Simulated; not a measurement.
# CH4AlBrFN: vertical energies of changing the electron count from a Python script

What does it cost to change the electron count of CH4AlBrFN? A script is to give vertical energies of changing the electron count; the system is CH4AlBrFN. SMILES: C[NH][Al]([F])[Br].

Program: the Python package of the program. Level of theory: MP2/def2-TZVP. These are calculated values, not measurements.

## (1) Starting point

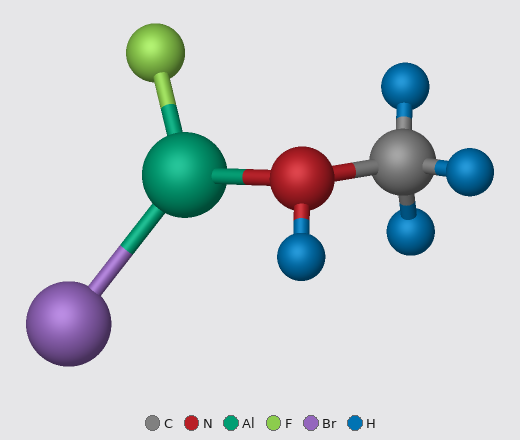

The structure that the script starts from, seen from a chosen angle (carbon grey, nitrogen red, aluminium teal, fluorine green, bromine purple, hydrogen blue).

The script reads ch4albrfn.xyz:

```xyz
9

C    -0.75870   -0.91120    0.56190
N     0.36510   -0.03720    0.78500
Al    0.98540    0.69840   -0.88390
F     1.64880   -0.39220   -2.18650
Br    1.04920    3.03990   -1.21380
H    -1.17200   -1.25200    1.51760
H    -0.51940   -1.72590   -0.09730
H    -1.58810   -0.25750    0.07800
H     0.07830    0.79140    1.42180
```

## (2) Script

Input file ip_ch4albrfn.py:

```python
import dft


def energy(molecule, charge=0, unpaired=0):
    calc = molecule.calculation().basis(gaussian="def2-TZVP").correlation("mp2")
    if charge:
        calc = calc.charge(charge)
    if unpaired:
        calc = calc.spin("collinear", total=unpaired)
    return calc.run(threads=1, pin="off").report["free_energy_ev"]

ch4albrfn = dft.Crystal.molecule_from_extxyz("ch4albrfn.xyz")

parent = energy(ch4albrfn, 0, 0)
cation = energy(ch4albrfn, 1, 1)
print(f"E(N)   = {parent:.5f} eV")
print(f"E(N-1) = {cation:.5f} eV  (1 unpaired)")
print(f"vertical ionisation energy {cation - parent:.3f} eV")
```

## (3) Launch

Launch:

```
$ python ip_ch4albrfn.py
```

The program printed:

```text
E(N)   = -81895.97598 eV
E(N-1) = -81886.44505 eV  (1 unpaired)
vertical ionisation energy 9.531 eV
```

Run time: 50 s. Hardware: 1 thread of Arm Neoverse V1, shared host; peak memory 0.64 GiB.

## (4) Run by run

The 2 runs, in the order started:

```tsv
run	system	unpaired or total moment	energy (eV)	<S²>	iterations in all	CPU time (s)
1	CH4AlBrFN	not set	-81895.9760	0.00	16	11
2	CH4AlBrFN, charge +1	1	-81886.4450	0.77	37	38
```

Totals carry meaning only in balanced differences at one level of theory.

## (5) Outcome

```
                  quantity     value
vertical ionisation energy  9.531 eV
             runs compared         2
```

What this shows: The ionisation energy is a difference of two total energies at the neutral geometry. At this unrelaxed geometry removing an electron costs 9.53 eV. The geometry is a force-field or estimated start, not a minimum of this method, and the basis set is short of its limit. All parts are taken at fixed geometry, without zero-point energy. At an unrelaxed start these energies can be a whole eV from those at the minimum, and a small affinity can change sign.
